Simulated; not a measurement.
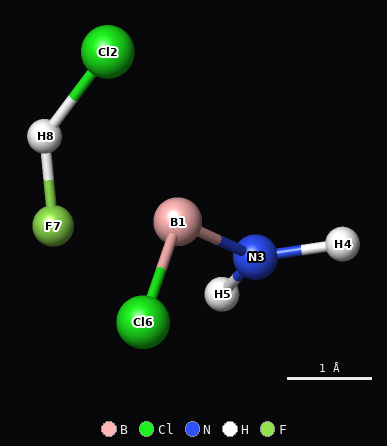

The starting structure (ball-and-stick view, seen at a tilt; atoms are numbered from 1 in the order of the input).

Geometry relaxation, with input and output: BNH3Cl2F (part 1 of 2)

The run: geometry relaxation of BNH3Cl2F. Method and program: RHF/cc-pVDZ.

The input holds or restrains some coordinates. It belongs to a series of runs on one base structure; here: pulled along the bonds that form and break, towards end B. Figures and captions count atoms from 1; the log counts them from 0 in places.

### What the program printed
```
The last accepted step is kept in [file] (removed where the run ends without a failure and the disk answers)
Engine: dft, x86_64-unknown-linux-gnu
Functional definition: HF
  exchange = exact_x
  correlation = 0
1023 factors; integrals over basis functions are off by at most 3.0e-4 eV
mean field evaluation 1: about -29911.2168 eV, gradient 3.5e1 eV
mean field evaluation 2: about -29911.3563 eV, gradient 3.5e1 eV
mean field evaluation 4: about -29914.2726 eV, gradient 2.7e0 eV
mean field evaluation 8: about -29914.3147 eV, gradient 2.2e-1 eV
mean field -29914.31488260 eV, -1099.3307952846 hartree, gradient 4.1e-5 eV, S^2 0.000000; 0 other end points of the search recorded, 0 dependent functions left out
the calculation of the forces begins
reference -29914.31488260 eV, -1099.3307952846 hartree; 29, 29 occupied and 64, 64 virtual orbitals, 1023 factors
relax step   1: F+E_penalty+E_count = -29914.31488260 eV  Δ(F+E_penalty+E_count) = +0.000e0 eV  max|allowed force component| = 4.427e0 eV/Å  E_restraint = 27.97102413 eV  max|allowed force component, restraints' pulls added| = 3.460e1 eV/Å  Δτ_max = 0.0000 Å  (38 SCF iters, accepted)
  distance B 0 - F 6 = 1.6199 Å
  distance H 7 - Cl 1 = 1.3647 Å
  distance B 0 - Cl 1 = 2.2100 Å
  distance H 7 - F 6 = 1.0942 Å
these checks for a lower state are left out or cut short: starts, cluster_reference, orbital_swaps, neighbouring_geometries, increment
1023 factors; integrals over basis functions are off by at most 4.4e-4 eV
mean field evaluation 16: about -29915.9796 eV, gradient 1.0e0 eV
mean field -29915.98216445 eV, -1099.3920667626 hartree, gradient 7.6e-6 eV, S^2 0.000000; 0 other end points of the search recorded, 0 dependent functions left out
the calculation of the forces begins
reference -29915.98216445 eV, -1099.3920667626 hartree; 29, 29 occupied and 64, 64 virtual orbitals, 1023 factors
relax step   2: F+E_penalty+E_count = -29915.98216445 eV  Δ(F+E_penalty+E_count) = -1.667e0 eV  max|allowed force component| = 4.740e0 eV/Å  E_restraint = 12.22297372 eV  max|allowed force component, restraints' pulls added| = 2.380e1 eV/Å  Δτ_max = 0.1950 Å  (43 SCF iters, accepted)
  distance B 0 - F 6 = 1.5289 Å
  distance H 7 - Cl 1 = 1.3895 Å
  distance B 0 - Cl 1 = 2.5695 Å
  distance H 7 - F 6 = 1.3918 Å
these checks for a lower state are left out or cut short: starts, cluster_reference, orbital_swaps, neighbouring_geometries, increment
1023 factors; integrals over basis functions are off by at most 4.6e-4 eV
mean field -29917.39688389 eV, -1099.4440567432 hartree, gradient 2.6e-5 eV, S^2 0.000000; 0 other end points of the search recorded, 0 dependent functions left out
the calculation of the forces begins
reference -29917.39688389 eV, -1099.4440567432 hartree; 29, 29 occupied and 64, 64 virtual orbitals, 1023 factors
relax step   3: F+E_penalty+E_count = -29917.39688389 eV  Δ(F+E_penalty+E_count) = -1.415e0 eV  max|allowed force component| = 3.081e0 eV/Å  E_restraint = 2.61497487 eV  max|allowed force component, restraints' pulls added| = 1.100e1 eV/Å  Δτ_max = 0.1940 Å  (35 SCF iters, accepted)
  distance B 0 - F 6 = 1.3906 Å
  distance H 7 - Cl 1 = 1.3311 Å
  distance B 0 - Cl 1 = 2.8635 Å
  distance H 7 - F 6 = 1.7605 Å
these checks for a lower state are left out or cut short: starts, cluster_reference, orbital_swaps, neighbouring_geometries, increment
1023 factors; integrals over basis functions are off by at most 6.3e-4 eV
mean field evaluation 32: about -29917.4372 eV, gradient 1.2e1 eV
mean field -29918.16538309 eV, -1099.4722985677 hartree, gradient 5.6e-6 eV, S^2 0.000000; 0 other end points of the search recorded, 0 dependent functions left out
the calculation of the forces begins
reference -29918.16538309 eV, -1099.4722985677 hartree; 29, 29 occupied and 64, 64 virtual orbitals, 1023 factors
relax step   4: F+E_penalty+E_count = -29918.16538309 eV  Δ(F+E_penalty+E_count) = -7.685e-1 eV  max|allowed force component| = 1.945e0 eV/Å  E_restraint = 0.08777145 eV  max|allowed force component, restraints' pulls added| = 2.461e0 eV/Å  Δτ_max = 0.1945 Å  (36 SCF iters, accepted)
  distance B 0 - F 6 = 1.3129 Å
  distance H 7 - Cl 1 = 1.3137 Å
  distance B 0 - Cl 1 = 3.0659 Å
  distance H 7 - F 6 = 2.0690 Å
these checks for a lower state are left out or cut short: starts, cluster_reference, orbital_swaps, neighbouring_geometries, increment
1024 factors; integrals over basis functions are off by at most 6.7e-4 eV
mean field -29918.56398440 eV, -1099.4869468957 hartree, gradient 6.4e-6 eV, S^2 0.000000; 0 other end points of the search recorded, 0 dependent functions left out
the calculation of the forces begins
reference -29918.56398440 eV, -1099.4869468957 hartree; 29, 29 occupied and 64, 64 virtual orbitals, 1024 factors
relax step   5: F+E_penalty+E_count = -29918.56398440 eV  Δ(F+E_penalty+E_count) = -3.986e-1 eV  max|allowed force component| = 1.657e0 eV/Å  E_restraint = 0.05831995 eV  max|allowed force component, restraints' pulls added| = 1.939e0 eV/Å  Δτ_max = 0.1947 Å  (35 SCF iters, accepted)
  distance B 0 - F 6 = 1.3592 Å
  distance H 7 - Cl 1 = 1.3345 Å
  distance B 0 - Cl 1 = 3.0924 Å
  distance H 7 - F 6 = 2.1270 Å
these checks for a lower state are left out or cut short: starts, cluster_reference, orbital_swaps, neighbouring_geometries, increment
1024 factors; integrals over basis functions are off by at most 6.4e-4 eV
mean field -29918.69042039 eV, -1099.4915933327 hartree, gradient 6.7e-6 eV, S^2 0.000000; 0 other end points of the search recorded, 0 dependent functions left out
the calculation of the forces begins
reference -29918.69042039 eV, -1099.4915933327 hartree; 29, 29 occupied and 64, 64 virtual orbitals, 1024 factors
relax step   6: F+E_penalty+E_count = -29918.69042039 eV  Δ(F+E_penalty+E_count) = -1.264e-1 eV  max|allowed force component| = 1.751e0 eV/Å  E_restraint = 0.05559436 eV  max|allowed force component, restraints' pulls added| = 1.751e0 eV/Å  Δτ_max = 0.1849 Å  (36 SCF iters, accepted)
  distance B 0 - F 6 = 1.3484 Å
  distance H 7 - Cl 1 = 1.3367 Å
  distance B 0 - Cl 1 = 3.0877 Å
  distance H 7 - F 6 = 2.1520 Å
these checks for a lower state are left out or cut short: starts, cluster_reference, orbital_swaps, neighbouring_geometries, increment
1025 factors; integrals over basis functions are off by at most 6.3e-4 eV
mean field evaluation 64: about -29918.8045 eV, gradient 2.6e-5 eV
mean field -29918.80453546 eV, -1099.4957869842 hartree, gradient 6.2e-6 eV, S^2 0.000000; 0 other end points of the search recorded, 0 dependent functions left out
the calculation of the forces begins
reference -29918.80453546 eV, -1099.4957869842 hartree; 29, 29 occupied and 64, 64 virtual orbitals, 1025 factors
relax step   7: F+E_penalty+E_count = -29918.80453546 eV  Δ(F+E_penalty+E_count) = -1.141e-1 eV  max|allowed force component| = 1.382e0 eV/Å  E_restraint = 0.03203183 eV  max|allowed force component, restraints' pulls added| = 4.184e-1 eV/Å  Δτ_max = 0.2000 Å  (35 SCF iters, accepted)
  distance B 0 - F 6 = 1.3294 Å
  distance H 7 - Cl 1 = 1.3257 Å
  distance B 0 - Cl 1 = 3.0683 Å
  distance H 7 - F 6 = 2.1237 Å
these checks for a lower state are left out or cut short: starts, cluster_reference, orbital_swaps, neighbouring_geometries, increment
1023 factors; integrals over basis functions are off by at most 6.3e-4 eV
mean field -29918.83707657 eV, -1099.4969828477 hartree, gradient 6.3e-6 eV, S^2 0.000000; 0 other end points of the search recorded, 0 dependent functions left out
the calculation of the forces begins
reference -29918.83707657 eV, -1099.4969828477 hartree; 29, 29 occupied and 64, 64 virtual orbitals, 1023 factors
relax step   8: F+E_penalty+E_count = -29918.83707657 eV  Δ(F+E_penalty+E_count) = -3.254e-2 eV  max|allowed force component| = 1.204e0 eV/Å  E_restraint = 0.03907765 eV  max|allowed force component, restraints' pulls added| = 3.546e-1 eV/Å  Δτ_max = 0.1688 Å  (36 SCF iters, accepted)
  distance B 0 - F 6 = 1.3322 Å
  distance H 7 - Cl 1 = 1.3216 Å
  distance B 0 - Cl 1 = 3.0698 Å
  distance H 7 - F 6 = 2.1237 Å
these checks for a lower state are left out or cut short: starts, cluster_reference, orbital_swaps, neighbouring_geometries, increment
1023 factors; integrals over basis functions are off by at most 6.5e-4 eV
mean field -29918.84443687 eV, -1099.4972533337 hartree, gradient 6.9e-6 eV, S^2 0.000000; 0 other end points of the search recorded, 0 dependent functions left out
the calculation of the forces begins
reference -29918.84443687 eV, -1099.4972533337 hartree; 29, 29 occupied and 64, 64 virtual orbitals, 1023 factors
relax step   9: F+E_penalty+E_count = -29918.84443687 eV  Δ(F+E_penalty+E_count) = -7.360e-3 eV  max|allowed force component| = 1.289e0 eV/Å  E_restraint = 0.03818787 eV  max|allowed force component, restraints' pulls added| = 3.728e-2 eV/Å  Δτ_max = 0.0537 Å  (36 SCF iters, accepted)
  distance B 0 - F 6 = 1.3314 Å
  distance H 7 - Cl 1 = 1.3231 Å
  distance B 0 - Cl 1 = 3.0741 Å
  distance H 7 - F 6 = 2.1235 Å
1023 factors; integrals over basis functions are off by at most 6.5e-4 eV
mean field evaluation 96: about -29916.1404 eV, gradient 3.5e1 eV
```

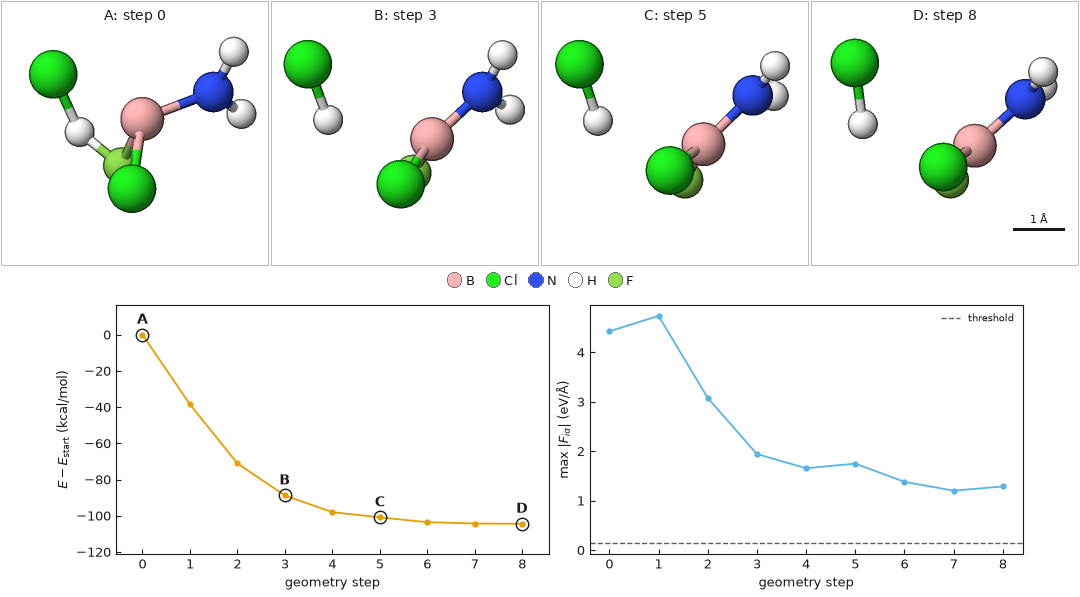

Frames of the restrained relaxation (ball-and-stick view, seen at a tilt) above the curves, on which the letters mark them (the first geometry is step 0 here and step 1 in the log).

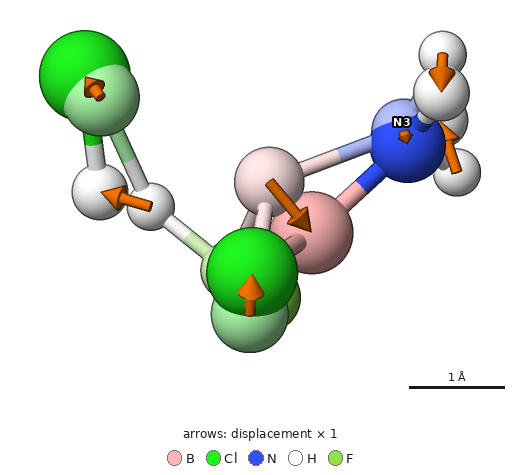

Start (faint) and end (solid) with the displacements as orange arrows, at true length (ball-and-stick view, seen at a tilt). The two geometries are laid on each other by the best rigid fit. Over 8 geometry steps the energy falls by 104.5 kcal/mol. The largest force component goes from 4.4 to 1.3 eV/Å. The largest move after the best rigid fit is that of B1, 0.71 Å. Largest moves by element: B 0.71 Å, H 0.59 Å, Cl 0.50 Å, F 0.48 Å, N 0.15 Å. Distances before and after: F7–H8 1.094 → 2.123 Å, B1–F7 1.620 → 1.331 Å, B1–N3 1.550 → 1.380 Å, B1–Cl6 1.860 → 1.778 Å. Among the angles that change: Cl6–B1–F7 92.8° → 117.0°, N3–B1–F7 105.4° → 121.1°, H4–N3–H5 120.0° → 115.2°. (Atoms are counted from 1 in the order of the input.)

```
mean field -29918.84443687 eV, -1099.4972533337 hartree, gradient 7.0e-6 eV, S^2 0.000000; 1 other end points of the search recorded, 0 dependent functions left out
the calculation of the forces begins
reference -29918.84443687 eV, -1099.4972533337 hartree; 29, 29 occupied and 64, 64 virtual orbitals, 1023 factors
Total energy: -29918.84443687 eV, -1099.4972533337 hartree
Atom 0 at     0.000768     0.494588    -0.513662 Å, force    -0.000102    -0.260745    -0.599099 eV/Å
Atom 1 at     0.129444    -0.015198     2.515160 Å, force    -0.438430     1.188867    -0.006398 eV/Å
Atom 2 at     1.263348     0.070520    -0.873170 Å, force     0.037142    -0.015288     0.003442 eV/Å
Atom 3 at     1.432544    -0.829282    -1.268965 Å, force    -0.004764     0.021307    -0.003781 eV/Å
Atom 4 at     2.082021     0.596384    -0.646844 Å, force    -0.011301     0.001910     0.007823 eV/Å
Atom 5 at    -1.449833    -0.464660    -0.882732 Å, force    -0.012410    -0.017457     0.001887 eV/Å
Atom 6 at    -0.189590     1.685988     0.049434 Å, force    -0.021893     0.369924     0.039680 eV/Å
Atom 7 at    -0.294603     1.169559     2.106479 Å, force     0.451758    -1.288519     0.556446 eV/Å
Dipole moment:     0.519526     0.075270    -0.186157 e Å
```

Time and hardware: the run behind this (8 atoms in its input) took 41 s on one thread of Intel Xeon Platinum 8259CL (Skylake/Cascade Lake), with a peak memory of 0.21 GiB. Launch command: `dft run input.yaml --threads 1 --pin off --max-ram 2048MiB --backend cpu --events-out ev --progress --plain --runs-dir out`. The host was shared, so the time is rough. The program was a development build.
